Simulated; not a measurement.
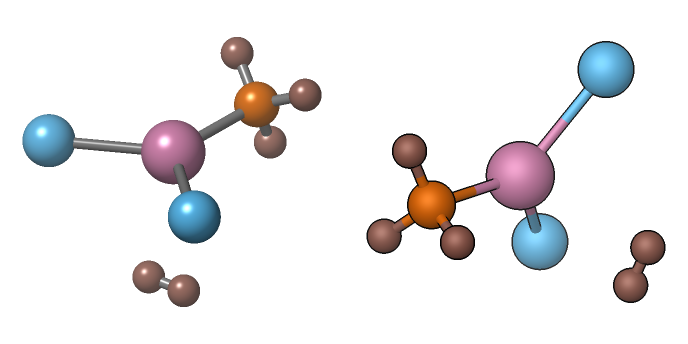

Simulated data, not a measurement (program: the program).

The same structure drawn twice, from different directions. Colours: indium pink, carbon orange, chlorine blue, hydrogen brown.

Give the formula.

Answer. CH5Cl2In, 9 atoms: 1 carbon, 5 hydrogen, 2 chlorine and 1 indium. Judged by distances it falls into 2 fragments: CH3Cl2In, H2.

How many bonds of each kind are drawn?

Answer. 3 C–H, 2 Cl–In, 1 C–In, 1 H–H. Sticks follow a distance rule.

Timing: the PBE0-D4/def2-TZVP run behind this (9 atoms in its input) took 85 s on 8 threads of Arm Neoverse V1. The host was shared with other jobs. The program was a development build.
